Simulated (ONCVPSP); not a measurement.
**Run report: Te, pseudopotential generation**

- system: tellurium (Te, Z = 52), core [Ar] 3d10 4s2, reference valence 4p6 4d10 5s2 5p2 (an ion of charge +2), valence charge 22.
- method: ONCV potential, PW91, scalar-relativistic, made with ONCVPSP 4.0.1

## Outcome

- outcome: refused by the program
- hardware: 1 CPU thread, shared host

## Diagnosis

The generator stopped with the message “test_data: must have ncon+3 <= nbas <= ncon+5, l= 1”. In words: the input breaks a rule of the program on the basis size: nbas must lie between ncon + 3 and ncon + 5.

## Input file
```
# ATOM AND REFERENCE CONFIGURATION
# atsym  z   nc   nv     iexc    psfile
  Te 52.00    7    4  -109134      upf
#
#   n    l    f
    1    0    2.00
    2    0    2.00
    2    1    6.00
    3    0    2.00
    3    1    6.00
    3    2   10.00
    4    0    2.00
    4    1    6.00
    4    2   10.00
    5    0    2.00
    5    1    2.00
#
# PSEUDOPOTENTIAL AND OPTIMIZATION
# lmax
    2
#
#   l,   rc,      ep,       ncon, nbas, qcut
    0    1.35    0.00    4    9    6.10
    1    1.60    0.00    4    6    6.90
    2    1.35    0.00    4    9   12.10
#
# LOCAL POTENTIAL
# lloc, lpopt,  rc(5),   dvloc0
    0    5    1.35    0.00
#
# VANDERBILT-KLEINMAN-BYLANDER PROJECTORs
# l, nproj, debl
    0    0    3.60
    1    2    3.10
    2    2    3.90
#
# MODEL CORE CHARGE
# icmod, fcfact, rcfact
    0    0.00    0.00
#
# LOG DERIVATIVE ANALYSIS
# epsh1, epsh2, depsh
   -6.00    5.00    0.04
#
# OUTPUT GRID
# rlmax, drl
    6.00    0.01
#
# TEST CONFIGURATIONS
# ncnf
    4
# nvcnf
#   n    l    f
    4
    4    1    6.00
    4    2   10.00
    5    0    2.00
    5    1    4.00
#
    4
    4    1    6.00
    4    2   10.00
    5    0    2.00
    5    1    3.00
#
    4
    4    1    6.00
    4    2   10.00
    5    0    2.00
    5    1    1.00
#
    4
    4    1    6.00
    4    2    9.00
    5    0    2.00
    5    1    4.00
#
```

Launched with:
```bash
oncvpsp.x < Te.dat > Te.out
```

## Log (extracts)
```
ONCVPSP  (Optimized Norm-Conservinng Vanderbilt PSeudopotential)
scalar-relativistic version 4.0.1

ONCVPSP  (Optimized Norm-Conservinng Vanderbilt PSeudopotential)
scalar-relativistic version 4.0.1 03/01/2019

While it is not required under the terms of the GNU GPL, it is
suggested that you cite D. R. Hamann, Phys. Rev. B 88, 085117 (2013)
in any publication utilizing these pseudopotentials.

test_data: must have ncon+3 <= nbas <= ncon+5, l=   1
 for nproj=2
ERROR: test_data found   1 ERROR; stopping
```

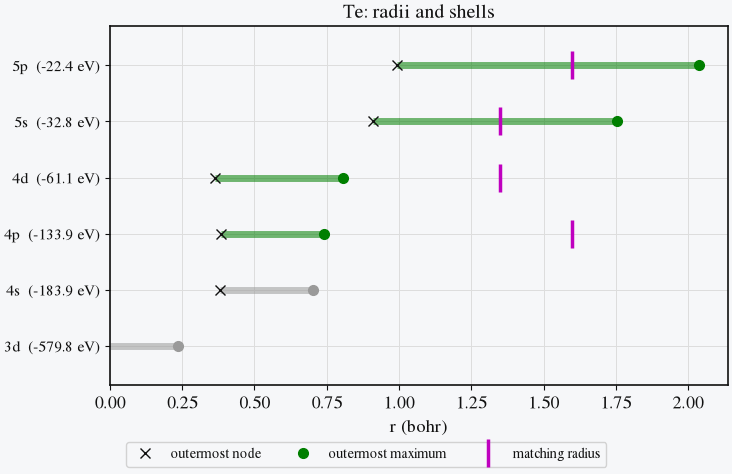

**Figure 1.** Outer shells of the all-electron reference atom: each bar runs from the outermost node (or the nucleus) to the outermost maximum of u(r); the tick is the radius chosen for the pseudo-wave. Shells without a tick have no pseudo-wave of their own. Levels, nodes and maxima are from ld1.x, scalar-relativistic.

- Radii against the shells: 4p: 1.60 bohr, outside the maximum; 4d: 1.35 bohr, outside the maximum; 5s: 1.35 bohr, between node and maximum; 5p: 1.60 bohr, between node and maximum.

The ONCVPSP run behind this lasted 0.01 s of wall time on one thread (processor not recorded).
